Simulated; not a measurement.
# H on Mo(100): change of the work function, part 2 of 4

How does H on the hollow site change the work function of Mo(100) as the layer fills?

Plane-wave DFT, PBE, built-in PAW.

So far, work function, upper face (eV): step 2 (the clean slab) 3.83.

**3. Adsorbate added, k-mesh 4×4×1, coverage 0.111 ML**

System of this step: Mo36H (H/Mo(100)). The cell holds 37 atoms: 36 Mo and 1 H. Its edges and angles: a = 9.450 Å, b = 9.450 Å, c = 23.199 Å, α = 90.0°, β = 90.0°, γ = 90.0°. Vacuum lies along c.

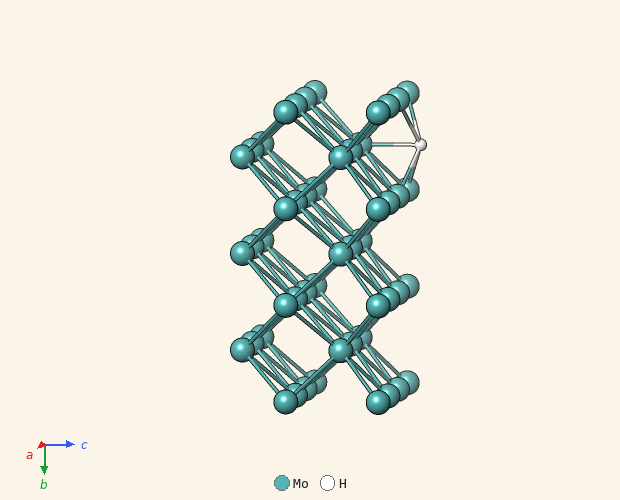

The cell of this step (molybdenum teal, hydrogen white). Some periodic images of atoms are drawn too.

The clean slab as it ended is repeated in the plane and the adsorbate is set on one face; the cell's size fixes the coverage, and the k-mesh shrinks with it to keep the sampling density about even. Adsorbate and upper layers relax, since the dipole depends on the height.

Contents of input.yaml:

```yaml
crystal:
  lattice:
    - [9.45, 0.0, 0.0]
    - [0.0, 9.45, 0.0]
    - [0.0, 0.0, 23.1988362761]
  atoms:
    - { symbol: Mo, position: [0.1666666667, 0.1666666667, 0.3879504943] }
    - { symbol: Mo, position: [0.0, 0.0, 0.4558418308] }
    - { symbol: Mo, position: [0.1666666667, 0.1666666667, 0.5266200292] }
    - { symbol: Mo, position: [0.0, 0.0, 0.5861861394] }
    - { symbol: Mo, position: [0.1666666667, 0.5, 0.3879504943] }
    - { symbol: Mo, position: [0.0, 0.3333333333, 0.4558418308] }
    - { symbol: Mo, position: [0.1666666667, 0.5, 0.5266200292] }
    - { symbol: Mo, position: [0.0, 0.3333333333, 0.5861861394] }
    - { symbol: Mo, position: [0.1666666667, 0.8333333333, 0.3879504943] }
    - { symbol: Mo, position: [0.0, 0.6666666667, 0.4558418308] }
    - { symbol: Mo, position: [0.1666666667, 0.8333333333, 0.5266200292] }
    - { symbol: Mo, position: [0.0, 0.6666666667, 0.5861861394] }
    - { symbol: Mo, position: [0.5, 0.1666666667, 0.3879504943] }
    - { symbol: Mo, position: [0.3333333333, 0.0, 0.4558418308] }
    - { symbol: Mo, position: [0.5, 0.1666666667, 0.5266200292] }
    - { symbol: Mo, position: [0.3333333333, 0.0, 0.5861861394] }
    - { symbol: Mo, position: [0.5, 0.5, 0.3879504943] }
    - { symbol: Mo, position: [0.3333333333, 0.3333333333, 0.4558418308] }
    - { symbol: Mo, position: [0.5, 0.5, 0.5266200292] }
    - { symbol: Mo, position: [0.3333333333, 0.3333333333, 0.5861861394] }
    - { symbol: Mo, position: [0.5, 0.8333333333, 0.3879504943] }
    - { symbol: Mo, position: [0.3333333333, 0.6666666667, 0.4558418308] }
    - { symbol: Mo, position: [0.5, 0.8333333333, 0.5266200292] }
    - { symbol: Mo, position: [0.3333333333, 0.6666666667, 0.5861861394] }
    - { symbol: Mo, position: [0.8333333333, 0.1666666667, 0.3879504943] }
    - { symbol: Mo, position: [0.6666666667, 0.0, 0.4558418308] }
    - { symbol: Mo, position: [0.8333333333, 0.1666666667, 0.5266200292] }
    - { symbol: Mo, position: [0.6666666667, 0.0, 0.5861861394] }
    - { symbol: Mo, position: [0.8333333333, 0.5, 0.3879504943] }
    - { symbol: Mo, position: [0.6666666667, 0.3333333333, 0.4558418308] }
    - { symbol: Mo, position: [0.8333333333, 0.5, 0.5266200292] }
    - { symbol: Mo, position: [0.6666666667, 0.3333333333, 0.5861861394] }
    - { symbol: Mo, position: [0.8333333333, 0.8333333333, 0.3879504943] }
    - { symbol: Mo, position: [0.6666666667, 0.6666666667, 0.4558418308] }
    - { symbol: Mo, position: [0.8333333333, 0.8333333333, 0.5266200292] }
    - { symbol: Mo, position: [0.6666666667, 0.6666666667, 0.5861861394] }
    - { symbol: H, position: [0.1666666667, 0.1666666667, 0.6120495057] }
kpoints:
  mp_grid: { grid: [4, 4, 1] }
hamiltonian:
  xc: pbe
scf:
  occupations: { method: fermi_dirac, width: 0.1 }
  convergence: { dr2_threshold: 1.0e-08 }
efield:
  axis: 3
  dipole_correction: true
  ramp_position: 0.97
  ramp_width: 0.06
relax:
  f_tol: 0.02
  max_steps: 60
  constraints:
    - { sites: [0, 1, 4, 5, 8, 9, 12, 13, 16, 17, 20, 21, 24, 25, 28, 29, 32, 33] }
output:
  write_potential: true
  write_density: true
  volumetric_format: npy
```

Started as:

```console
$ dft run input.yaml --threads 4 --pin off --max-ram 16384MiB --backend cpu --events-out ev --progress --plain --runs-dir out
```

Numbers of over 12 decimals in the logs are rounded to 6 here.

What it wrote:

```text
[...]
Crystal: 37 atoms, lattice volume = 2071.714 Å³
Basis set: ecut = 420 eV, 40517 PW (Γ), exchange–correlation on 128×128×320 points (8 copies of the dense FFT grid, shifted against one another)
Bands: 303, of which v1, the nominal top of the filled ones, is band 253 counted from 1 (252 counted from 0)
Symmetry: 8 space group operations
[...]
k-points: 6 of 16
[...]
SCF iter   1: F=—  HF=-178396.649942 eV  |F-HF|=—  |Δ(HF+E_count)|=         —  Δρ=7.03e-3  dr2=1.99e0  ethr=1.77e-3  p=0.063 e·Å  D=5.48e-3 V/Å  ΔV_dip=-0.13 eV  dr2_dipole=4.60e-3  V_vac-E_F(+/−)=4.07/4.20 eV  ⟨swp⟩=10.7  Hψ=8863  notcnv=0
[...]
SCF iter  11: F=-178396.387912 eV  HF=-178396.387912 eV  |F-HF|=1.98e-9  |Δ(HF+E_count)|=   2.36e-8  Δρ=3.12e-7  dr2=4.92e-9  ethr=1.98e-12  p=0.005 e·Å  D=4.23e-4 V/Å  ΔV_dip=-0.01 eV  dr2_dipole=2.80e-14  V_vac-E_F(+/−)=3.85/3.86 eV  ⟨swp⟩=10.7  Hψ=12411  notcnv=0
SCF 1 converged in 11 iterations: F = -178396.387912 eV  dr2 = 4.92e-9
[...]
relax step   1: F+E_penalty+E_count = -178396.38791244 eV  Δ(F+E_penalty+E_count) = +0.000e0 eV  max|allowed force component| = 2.346e-1 eV/Å  Δτ_max = 0.0000 Å  (11 SCF iters, accepted)
[...]
SCF iter  10: F=-178396.391480 eV  HF=-178396.391480 eV  |F-HF|=6.98e-10  |Δ(HF+E_count)|=   1.11e-8  Δρ=1.47e-7  dr2=9.59e-10  ethr=1.98e-12  p=0.008 e·Å  D=7.10e-4 V/Å  ΔV_dip=-0.02 eV  dr2_dipole=6.86e-13  V_vac-E_F(+/−)=3.84/3.86 eV  ⟨swp⟩=10.0  Hψ=11172  notcnv=0
SCF 2 converged in 10 iterations: F = -178396.391480 eV  dr2 = 9.59e-10
relax step   2: F+E_penalty+E_count = -178396.39148040 eV  Δ(F+E_penalty+E_count) = -3.568e-3 eV  max|allowed force component| = 3.126e-1 eV/Å  Δτ_max = 0.1285 Å  (10 SCF iters, accepted)
SCF iter   1: F=—  HF=-178396.408449 eV  |F-HF|=—  |Δ(HF+E_count)|=         —  Δρ=9.11e-4  dr2=3.60e-2  ethr=4.46e-5  p=0.008 e·Å  D=7.10e-4 V/Å  ΔV_dip=-0.02 eV  dr2_dipole=5.34e-3  V_vac-E_F(+/−)=3.84/3.86 eV  ⟨swp⟩=3.0  Hψ=3211  notcnv=0
[...]
SCF iter   9: F=-178396.407966 eV  HF=-178396.407966 eV  |F-HF|=1.66e-9  |Δ(HF+E_count)|=   4.12e-8  Δρ=2.22e-7  dr2=2.80e-9  ethr=1.98e-12  p=0.007 e·Å  D=5.88e-4 V/Å  ΔV_dip=-0.01 eV  dr2_dipole=1.48e-10  V_vac-E_F(+/−)=3.84/3.86 eV  ⟨swp⟩=10.8  Hψ=12222  notcnv=0
SCF 3 converged in 9 iterations: F = -178396.407966 eV  dr2 = 2.80e-9
relax step   3: F+E_penalty+E_count = -178396.40796604 eV  Δ(F+E_penalty+E_count) = -1.649e-2 eV  max|allowed force component| = 7.941e-2 eV/Å  Δτ_max = 0.0546 Å  (9 SCF iters, accepted)
[...]
relax step   4: F+E_penalty+E_count = -178396.41112966 eV  Δ(F+E_penalty+E_count) = -3.164e-3 eV  max|allowed force component| = 5.501e-2 eV/Å  Δτ_max = 0.0168 Å  (7 SCF iters, accepted)
[...]
relax step   5: F+E_penalty+E_count = -178396.40514716 eV  Δ(F+E_penalty+E_count) = +5.983e-3 eV  max|allowed force component| = 2.200e-1 eV/Å  Δτ_max = 0.0529 Å  (9 SCF iters, rejected (line search))
[...]
relax step   6: F+E_penalty+E_count = -178396.41665043 eV  Δ(F+E_penalty+E_count) = -5.521e-3 eV  max|allowed force component| = 2.895e-2 eV/Å  Δτ_max = 0.0261 Å  (9 SCF iters, accepted)
SCF iter   1: F=—  HF=-178396.416054 eV  |F-HF|=—  |Δ(HF+E_count)|=         —  Δρ=4.35e-4  dr2=5.74e-3  ethr=2.74e-5  p=0.003 e·Å  D=2.47e-4 V/Å  ΔV_dip=-0.01 eV  dr2_dipole=6.61e-7  V_vac-E_F(+/−)=3.85/3.86 eV  ⟨swp⟩=2.3  Hψ=2988  notcnv=0
[...]
SCF iter   8: F=-178396.417229 eV  HF=-178396.417229 eV  |F-HF|=7.10e-9  |Δ(HF+E_count)|=   2.07e-8  Δρ=2.32e-7  dr2=1.56e-9  ethr=1.98e-12  p=0.002 e·Å  D=1.49e-4 V/Å  ΔV_dip=-0.00 eV  dr2_dipole=3.40e-12  V_vac-E_F(+/−)=3.85/3.86 eV  ⟨swp⟩=10.2  Hψ=12085  notcnv=0
SCF 7 converged in 8 iterations: F = -178396.417229 eV  dr2 = 1.56e-9
[...]
relax step   7: F+E_penalty+E_count = -178396.41722909 eV  Δ(F+E_penalty+E_count) = -5.787e-4 eV  max|allowed force component| = 1.420e-2 eV/Å  Δτ_max = 0.0086 Å  (8 SCF iters, accepted)
NSCF: frozen V_eff on 6 k-points
[...]
SCF converged after 8 iterations
Free energy (F): -178396.417229 eV
[...]
Internal energy: -178394.996800 eV  (E = F + TS)
E sigma→0 (E₀):  -178395.707015 eV
Entropy (-TS):   -1.420429 eV (-38.390 meV/atom)
Fermi energy:    2.956689 eV
Dipole field:    D = 0.000150 V/Å  (p = 0.001713 e·Å, saw-weighted, corrected)
Work function:   Φ+ = 3.8532 eV   Φ− = 3.8566 eV
[...]
--- Forces (eV/Å), atoms counted from 1 ---
  atom   1  Mo    -0.00000000     0.00000000     1.69326775
  atom   2  Mo    -0.04988614    -0.04988614    -1.68307465
  atom   3  Mo     0.00000000     0.00000000     0.01420089
  atom   4  Mo     0.00094011     0.00094011     0.00062592
  atom   5  Mo     0.00000000    -0.00435173     1.66596779
  atom   6  Mo    -0.04988614     0.04988614    -1.68307465
  atom   7  Mo     0.00000000    -0.00401597    -0.00703192
  atom   8  Mo     0.00094011    -0.00094011     0.00062592
  atom   9  Mo     0.00000000     0.00435173     1.66596779
  atom  10  Mo     0.05552763     0.00000000    -1.62979332
  atom  11  Mo     0.00000000     0.00401597    -0.00703192
  atom  12  Mo    -0.00250747     0.00000000     0.00141571
  atom  13  Mo    -0.00435173     0.00000000     1.66596779
  atom  14  Mo     0.04988614    -0.04988614    -1.68307465
  atom  15  Mo    -0.00401597     0.00000000    -0.00703192
  atom  16  Mo    -0.00094011     0.00094011     0.00062592
  atom  17  Mo     0.00289316     0.00289316     1.67896942
  atom  18  Mo     0.04988614     0.04988614    -1.68307465
  atom  19  Mo     0.00199136     0.00199136     0.00285636
  atom  20  Mo    -0.00094011    -0.00094011     0.00062592
  atom  21  Mo     0.00289316    -0.00289316     1.67896942
  atom  22  Mo    -0.05552763     0.00000000    -1.62979332
  atom  23  Mo     0.00199136    -0.00199136     0.00285636
  atom  24  Mo     0.00250747     0.00000000     0.00141571
  atom  25  Mo     0.00435173     0.00000000     1.66596779
  atom  26  Mo     0.00000000     0.05552763    -1.62979332
  atom  27  Mo     0.00401597     0.00000000    -0.00703192
  atom  28  Mo     0.00000000    -0.00250747     0.00141571
  atom  29  Mo    -0.00289316     0.00289316     1.67896942
  atom  30  Mo     0.00000000    -0.05552763    -1.62979332
  atom  31  Mo    -0.00199136     0.00199136     0.00285636
  atom  32  Mo     0.00000000     0.00250747     0.00141571
  atom  33  Mo    -0.00289316    -0.00289316     1.67896942
  atom  34  Mo     0.00000000     0.00000000    -1.81186234
  atom  35  Mo    -0.00199136    -0.00199136     0.00285636
  atom  36  Mo    -0.00000000     0.00000000    -0.00254742
  atom  37  H     -0.00000000     0.00000000    -0.01284033
  max |Σ_I F_I| component: 4.02e-5 eV/Å
--- Band table (eV; the first three rows and the last of 6) ---
  k-point 0: bands = [... 249 lower, 2.8133, 2.8830, 2.8859, 2.8859, 3.0097, 3.0484, 3.0484, 3.1669, ... 46 higher]
  k-point 1: bands = [... 249 lower, 2.8091, 2.8670, 2.9216, 3.0058, 3.0126, 3.0244, 3.0818, 3.1295, ... 46 higher]
  k-point 2: bands = [... 249 lower, 2.8040, 2.8119, 2.8122, 2.9342, 2.9351, 3.1567, 3.1628, 3.2100, ... 46 higher]
  k-point 5: bands = [... 249 lower, 2.7947, 2.7947, 2.9485, 2.9663, 2.9663, 2.9819, 3.1175, 3.1333, ... 46 higher]
--- Relaxed structure (7 steps of the walk, 6 accepted, 0 SCFs on fresh bases) ---
  F+E_penalty+E_count = -178396.41722909 eV   max|allowed force component| = 1.420e-2 eV/Å
  atoms:
    - { symbol: Mo, position: [0.166667, 0.166667, 0.387950] }
    - { symbol: Mo, position: [1.6666659794015235e-11, 1.6666659794015235e-11, 0.455842] }
    - { symbol: Mo, position: [0.166667, 0.166667, 0.524669] }
    - { symbol: Mo, position: [0.00344912, 0.00344912, 0.586631] }
    - { symbol: Mo, position: [0.166667, 0.500000, 0.387950] }
    - { symbol: Mo, position: [1.6666659794015235e-11, 0.333333, 0.455842] }
    - { symbol: Mo, position: [0.166667, 0.500456, 0.526880] }
    - { symbol: Mo, position: [0.00344912, 0.329884, 0.586631] }
    - { symbol: Mo, position: [0.166667, 0.833333, 0.387950] }
    - { symbol: Mo, position: [1.6666659794015235e-11, 0.666667, 0.455842] }
    - { symbol: Mo, position: [0.166667, 0.832878, 0.526880] }
    - { symbol: Mo, position: [-0.00577508, 0.666667, 0.586043] }
    - { symbol: Mo, position: [0.500000, 0.166667, 0.387950] }
    - { symbol: Mo, position: [0.333333, 1.6666659794015235e-11, 0.455842] }
    - { symbol: Mo, position: [0.500456, 0.166667, 0.526880] }
    - { symbol: Mo, position: [0.329884, 0.00344912, 0.586631] }
    - { symbol: Mo, position: [0.500000, 0.500000, 0.387950] }
    - { symbol: Mo, position: [0.333333, 0.333333, 0.455842] }
    - { symbol: Mo, position: [0.499814, 0.499814, 0.526396] }
    - { symbol: Mo, position: [0.329884, 0.329884, 0.586631] }
    - { symbol: Mo, position: [0.500000, 0.833333, 0.387950] }
    - { symbol: Mo, position: [0.333333, 0.666667, 0.455842] }
    - { symbol: Mo, position: [0.499814, 0.833519, 0.526396] }
    - { symbol: Mo, position: [0.339108, 0.666667, 0.586043] }
    - { symbol: Mo, position: [0.833333, 0.166667, 0.387950] }
    - { symbol: Mo, position: [0.666667, 1.6666659794015235e-11, 0.455842] }
    - { symbol: Mo, position: [0.832878, 0.166667, 0.526880] }
    - { symbol: Mo, position: [0.666667, -0.00577508, 0.586043] }
    - { symbol: Mo, position: [0.833333, 0.500000, 0.387950] }
    - { symbol: Mo, position: [0.666667, 0.333333, 0.455842] }
    - { symbol: Mo, position: [0.833519, 0.499814, 0.526396] }
    - { symbol: Mo, position: [0.666667, 0.339108, 0.586043] }
    - { symbol: Mo, position: [0.833333, 0.833333, 0.387950] }
    - { symbol: Mo, position: [0.666667, 0.666667, 0.455842] }
    - { symbol: Mo, position: [0.833519, 0.833519, 0.526396] }
    - { symbol: Mo, position: [0.666667, 0.666667, 0.585956] }
    - { symbol: H, position: [0.166667, 0.166667, 0.610187] }
```

Run time: 18 min. Hardware: 4 threads of Arm Neoverse V1, shared host; peak memory 10 GiB.

The steps of the relaxation:

```
step  energy less that of the first step (eV)  largest force component (eV/Å)
   1                                   0.0000                          0.2346
   2                                  -0.0036                          0.3125
   3                                  -0.0201                          0.0794
   4                                  -0.0232                          0.0550
   5                                  -0.0172                          0.2200
   6                                  -0.0287                          0.0289
   7                                  -0.0293                          0.0142
```

Relaxation step 5 was tried and not accepted.

The run keeps the 8 symmetry operations that it works with, so distortions that break them were not tested.

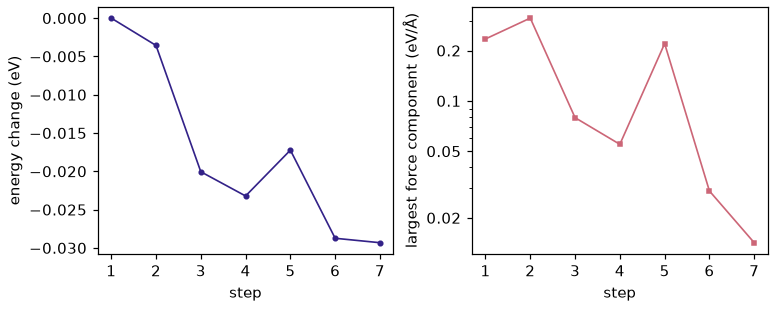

Energy and largest force along the relaxation.

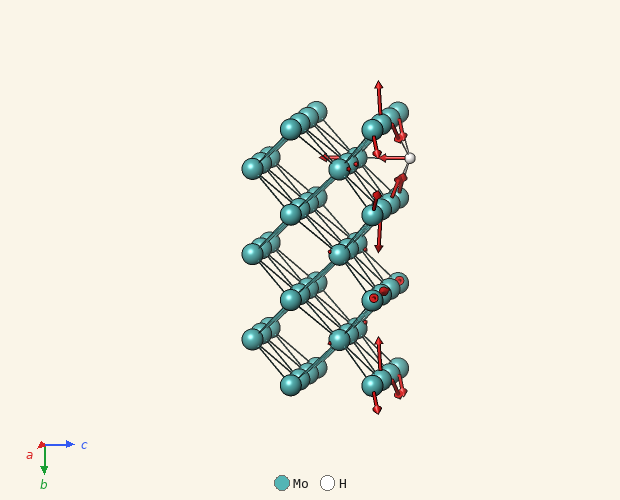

Displacements in the relaxation, exaggerated; the longest in the cell stands for 0.05 Å. Some periodic images of atoms are drawn too.

The atoms that moved most (Å):

```
atom      dx      dy      dz  length
Mo28   0.000  -0.055  -0.003   0.055
Mo12  -0.055   0.000  -0.003   0.055
Mo24   0.055   0.000  -0.003   0.055
Mo32   0.000   0.055  -0.003   0.055
Mo20  -0.033  -0.033   0.010   0.047
 Mo8   0.033  -0.033   0.010   0.047
Mo16  -0.033   0.033   0.010   0.047
 Mo4   0.033   0.033   0.010   0.047
```

Final coordinates:

```xyz
37
Lattice="9.4500 0.0000 0.0000 0.0000 9.4500 0.0000 0.0000 0.0000 23.1988" Properties=species:S:1:pos:R:3
Mo    1.5750    1.5750    9.0000
Mo    0.0000    0.0000   10.5750
Mo    1.5750    1.5750   12.1717
Mo    0.0326    0.0326   13.6091
Mo    1.5750    4.7250    9.0000
Mo    0.0000    3.1500   10.5750
Mo    1.5750    4.7293   12.2230
Mo    0.0326    3.1174   13.6091
Mo    1.5750    7.8750    9.0000
Mo    0.0000    6.3000   10.5750
Mo    1.5750    7.8707   12.2230
Mo   -0.0546    6.3000   13.5955
Mo    4.7250    1.5750    9.0000
Mo    3.1500    0.0000   10.5750
Mo    4.7293    1.5750   12.2230
Mo    3.1174    0.0326   13.6091
Mo    4.7250    4.7250    9.0000
Mo    3.1500    3.1500   10.5750
Mo    4.7232    4.7232   12.2118
Mo    3.1174    3.1174   13.6091
Mo    4.7250    7.8750    9.0000
Mo    3.1500    6.3000   10.5750
Mo    4.7232    7.8768   12.2118
Mo    3.2046    6.3000   13.5955
Mo    7.8750    1.5750    9.0000
Mo    6.3000    0.0000   10.5750
Mo    7.8707    1.5750   12.2230
Mo    6.3000   -0.0546   13.5955
Mo    7.8750    4.7250    9.0000
Mo    6.3000    3.1500   10.5750
Mo    7.8768    4.7232   12.2118
Mo    6.3000    3.2046   13.5955
Mo    7.8750    7.8750    9.0000
Mo    6.3000    6.3000   10.5750
Mo    7.8768    7.8768   12.2118
Mo    6.3000    6.3000   13.5935
H     1.5750    1.5750   14.1556
```

This step gave:

```
energy at zero smearing   : -178395.7070 eV
work function, upper face : 3.853 eV
dipole along the normal   : 0.001713 e·Å
```

Running mean over 1.575 Å of the planar mean; the ramp of the sawtooth is left out. The electron's electrostatic potential energy less the Fermi level by z:

```
z (Å)  electron's electrostatic potential energy less the Fermi level (eV)
    3                                                                 3.86
    4                                                                 3.86
    5                                                                 3.85
    6                                                                 3.77
    7                                                                 3.13
    8                                                                -2.54
    9                                                                -11.4
   10                                                                -12.3
   11                                                                -12.1
   12                                                                -12.7
   13                                                                -14.4
   14                                                                -9.41
   15                                                                0.998
   16                                                                 3.56
   17                                                                 3.82
   18                                                                 3.85
   19                                                                 3.85
   20                                                                 3.85
```

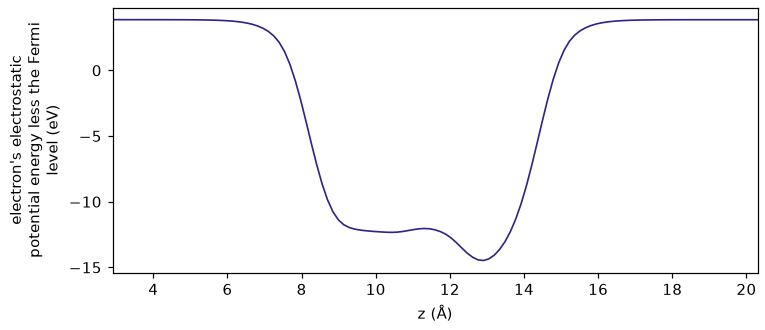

Electron's electrostatic potential energy less the Fermi level against z.

The relaxation took 7 steps and lowered the energy by 0.029 eV; the largest force on the free atoms ends at 0.014 eV/Å.

The covered face has 3.85 eV, +0.02 eV against the clean one; the bare back face has moved by -0.00 eV, a measure of how thin the slab is.

(Part 2 of 4 ends here.)

[Logs are printed without paths, hosts, clocks, repeated set-up lines and the standing remarks that a program may print on its own settings, such as how far it seeks lower states.]

[Hosts, paths, dates, database ids (printed as entryN), source tags and the programs' standing remarks are cut or masked in the printed files.]

[Maps of the electrostatic potential energy from the program leave out the sawtooth potential of an applied field or a dipole correction, so their vacuum need not be flat; planar profiles and work functions include it.]
